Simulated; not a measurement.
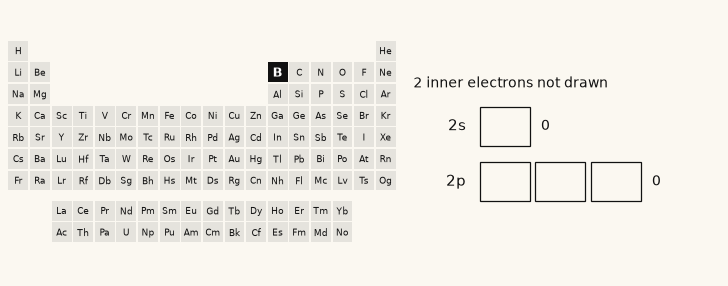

*Left, the place of boron in the periodic table; right, the outer shells as the input fills them: a box for each of the 2l + 1 orbitals, shaded by the share of the shell that is filled, with the electron count at the right.*

## Run report: B³⁺, atomic calculation

- system: the boron ion B³⁺ in the configuration 1s2. The nucleus has an rms radius of 2.5913 fm.
- method: Dirac Kohn-Sham, BLYP, spin-unpolarised, spherical densities, finite nucleus (the in-house radial solver)

**Input file**
```
Z 5
configuration [He] 2s0 2p0
relativity Dirac
functional b88,lyp
spin unpolarised
j_filling average
nucleus finite rms 2.5913 fm
c 137.035999084
```

Energies in input and log are in hartree, lengths in bohr (the nuclear radius in fm).

Hardware: 1 thread of Arm Neoverse V2, 23 GiB of memory available, shared host.

The run was one of a batch that the task file lists, launched with:
```bash
python <driver script> task.json out
```

**Log**
```
1s1/2   1   2.0000          -8.52249184
2s1/2   1   0.0000          -1.63983891
2p1/2   1   0.0000          -1.44234326
2p3/2   1   0.0000          -1.44198703
Etot -22.027005918891735
Ekin 21.993908480392445
Encl -46.87813597593302
Eh 5.78553539845797
Exc -2.9283138218091302
err 3.031952674449197e-10
it 15
```

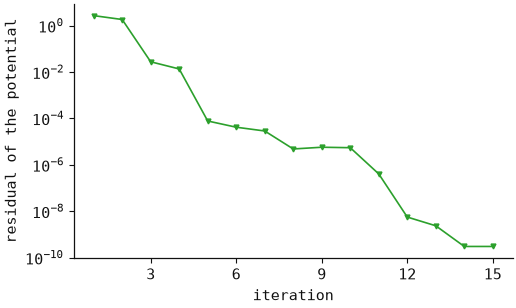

*Convergence: residual of the potential against the iteration.*

The residual falls almost steadily, with no more than small rises or pauses. It goes from 2.7 to 3.0×10⁻¹⁰ in 15 steps.

**Slater integrals of the outer shells (hartree)**

```csv
integral,value
"F0(1s1/2,1s1/2)",2.8928
```

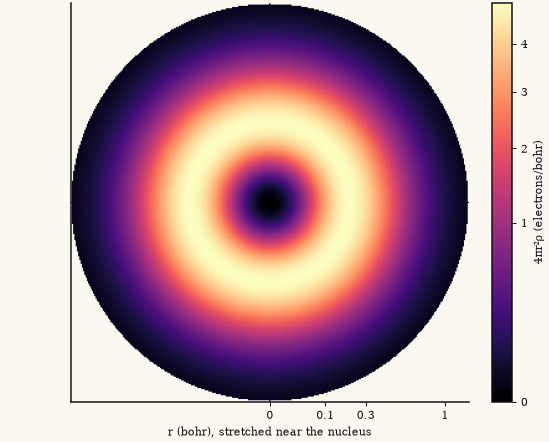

*The radial density 4πr²ρ as a disc about the nucleus, with the radius drawn as r to the power 0.5.*

There is one bright ring, at r = 0.209 bohr.

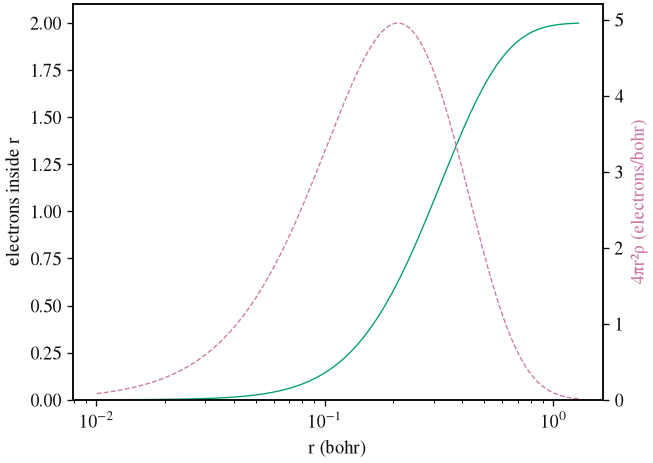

*The number of electrons inside radius r (solid) and the radial density 4πr²ρ (dashed).*

The count levels off at 2 electrons. Half of them lie within 0.288 bohr, 90 % within 0.586 bohr and 99 % within 0.944 bohr. The radial density has a single maximum, so no shell boundary shows.

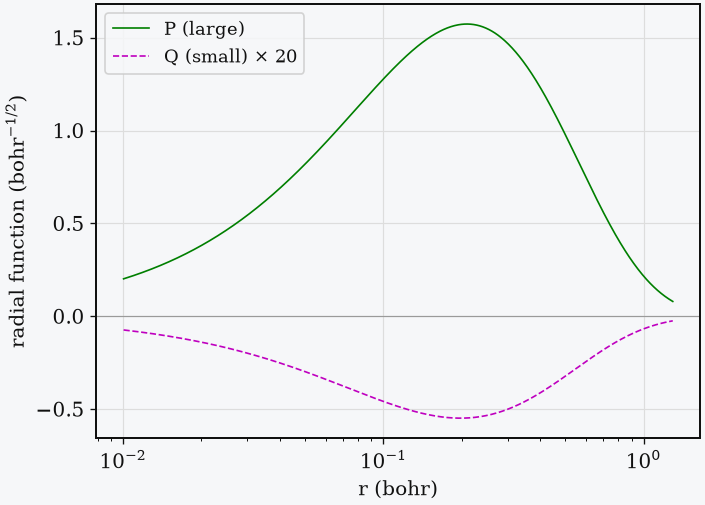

*The large and small radial components of the 1s1/2 spinor.*

The spinor has κ = −1: the large component has l = 0 and 0 radial nodes, the small one has l = 1. The small component carries 0.029 % of the norm; ⟨r⟩ = 0.326 bohr and the eigenvalue is −231.9 eV.

**Results in brief**

```tsv
quantity	value
outcome	converged
total energy	−22.027006 hartree
kinetic energy	21.993908 hartree
electron–nucleus energy	−46.878136 hartree
Hartree energy	5.785535 hartree
exchange–correlation energy	−2.928314 hartree
radius at density 0.001 e/bohr³	1.23 bohr
SCF iterations	15
```

**Remarks**

The nucleus was changed on purpose (rms radius × 1.077), so it needn't be that of the element.

Timing: the run behind this took 0.02 s of wall time on one thread of Arm Neoverse V2. The machine was shared with other jobs.
